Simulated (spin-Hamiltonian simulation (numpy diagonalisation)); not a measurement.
# Magnetometry of isolated spins: Fe³⁺

Computed from a spin Hamiltonian for Fe³⁺ in a powder, as isolated centres without exchange between them. Spin S = 5/2; g = 2.0001, 2.0042 and 2.0037 along x, y and z; D = 533 MHz. χ is taken as moment over field at 1 T.

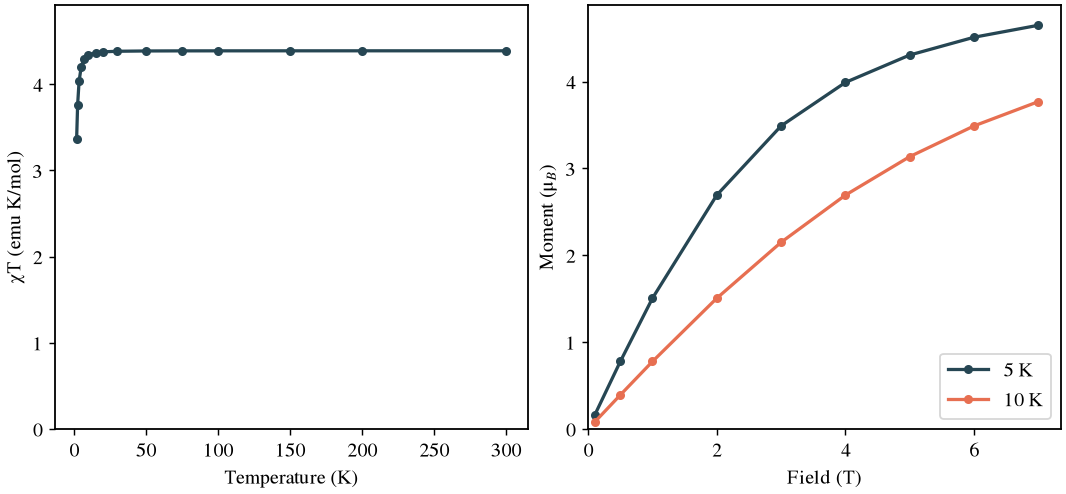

At 300 K χT is 4.388 emu K/mol, an effective moment of 5.92 μ_B. Free spins with S = 5/2 and these g values give the same: N_A μ_B² g² S(S + 1)/3k_B = 4.388. On cooling to 1.8 K it falls by 23 %. The field of 1 T used here begins to saturate the spins at such temperatures, which accounts for it. At 5 K and 7 T the moment is 4.65 μ_B, short of g S = 5.01 μ_B, as the temperature still disorders the spins.
